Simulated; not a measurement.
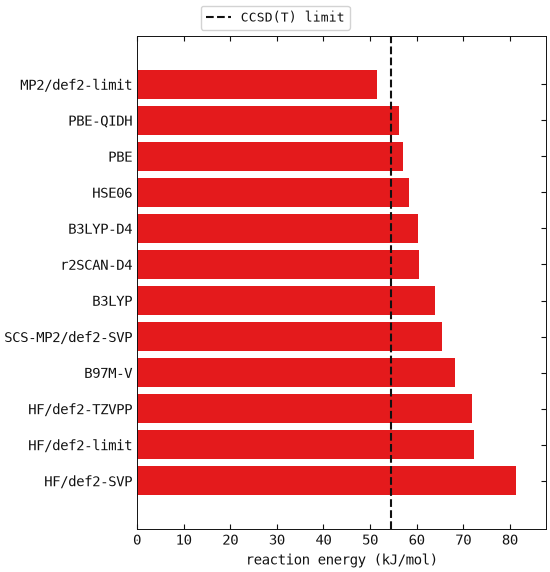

Electronic reaction energy of C₂H₆Cl₂FHfN (C[N](C)[Hf]([F])([Cl])[Cl]) + H₂Se ([SeH2]) → C₂H₇ClFHfNSe (C[N](C)[Hf]([F])([Cl])[SeH]) + HCl (Cl) (SMILES in brackets) at several levels (functionals in def2-TZVPP unless a basis is named), isolated molecules at PBE0-D4 triple-zeta geometries, minima by their frequencies, no zero-point or thermal terms. The line is frozen-core CCSD(T) at the basis limit (MP2 extrapolated from triple and quadruple zeta, plus CCSD(T) less MP2 in a smaller set). PBE-QIDH holds a correlation term that converges slowly with the basis, so part of the distance to the limit is basis error. No dispersion term is added to PBE-QIDH, PBE, HSE06 and B3LYP. The distance of SCS-MP2/def2-SVP and HF/def2-SVP to the limit includes basis error. Core potentials past Kr.

Which level comes closest to the line (CCSD(T) limit), and which misses most?

Closest PBE-QIDH (56.1 kJ/mol), against 54.5 kJ/mol; farthest HF/def2-SVP (81.3 kJ/mol).

Give the values.

```csv
level,kJ/mol,less CCSD(T) limit
MP2/def2-limit,51.6,−2.9
PBE-QIDH,56.1,1.6
PBE,57.2,2.6
HSE06,58.3,3.8
B3LYP-D4,60.4,5.8
r2SCAN-D4,60.6,6.1
B3LYP,64.0,9.5
SCS-MP2/def2-SVP,65.4,10.8
B97M-V,68.2,13.7
HF/def2-TZVPP,71.9,17.4
HF/def2-limit,72.3,17.8
HF/def2-SVP,81.3,26.8
CCSD(T) limit,54.5,0.0
```

Known limits of this run: no scalar relativity up to krypton; outer-core shells are correlated without core-valence functions, which makes the correlated values less sure; spin-orbit coupling is left out, and with Hf it can shift these values; one conformer of each flexible molecule.
